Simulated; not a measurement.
Single-point calculation, with input and output: Pt

The run: single-point calculation of Pt (Fm-3m, 2 atoms in the cell). Method and program: DFT, PBE, all-electron LAPW.

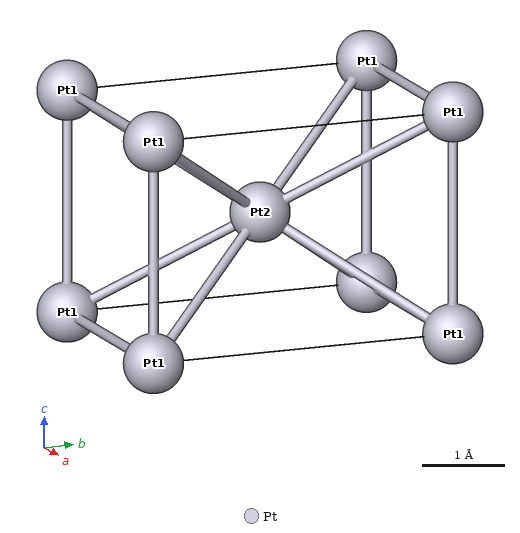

**Figure 1.** The structure as given in the input (ball-and-stick view of the cell of the calculation, seen slightly off an axis; atoms are numbered from 1 in the order of the input). An atom can appear more than once, as a periodic image.

### Input file
```yaml
crystal:
  lattice:
    - [-1.9859426444, 1.9859426444, 0.0]
    - [0.0, 0.0, 3.9718852888]
    - [1.9859426444, 1.9859426444, 0.0]
  atoms:
    - { symbol: Pt, position: [0.0, 0.0, 0.0], spin: 2.0 }
    - { symbol: Pt, position: [0.5, 0.5, 0.5] }
kpoints:
  mp_grid: { grid: [14, 10, 14] }
scf:
  occupations: { method: fermi_dirac, width: 0.1 }
  max_iter: 60
hamiltonian:
  xc: pbe
  pseudopotentials: { kind: all_electron, lapw: { basis_error: 0.001 } }
output:
  forces: true
  stress: true
  eigenvalues: true
```

Run on 1 thread of Intel Xeon @ 2.90GHz (Ice Lake), 64 GiB of memory available, shared host.

Launched with:
```bash
dft run input.yaml --threads 1 --pin off --max-ram 3584MiB --backend cpu --events-out ev --progress --plain --runs-dir out
```

### Log
```
Error: inconsistent input (magnetization.spin_polarized): false but per-atom `spin:`, `per_species`, `initial_magnetization`, `magnetic_field`, or `spin_locking` is set
```

### What the run reported

| quantity | value |
| --- | --- |
| outcome | refused by the program |
| space group (tolerance 0.01 Å) | Fm-3m (225) |

This input holds a deliberate fault: a moment without spin polarisation (`magnetization` and `crystal.atoms[0].spin`). The program refused the input: “inconsistent input (magnetization.spin_polarized): false but per-atom `spin:`, `per_species`, `initial_magnetization`, `magnetic_field`, or `spin_locking` is set”

Run time: the run behind this (2 atoms in its input) lasted 0.03 s of wall time on one thread of Intel Xeon Platinum 8375C (Ice Lake). The machine was shared with other jobs. The program was a development build.
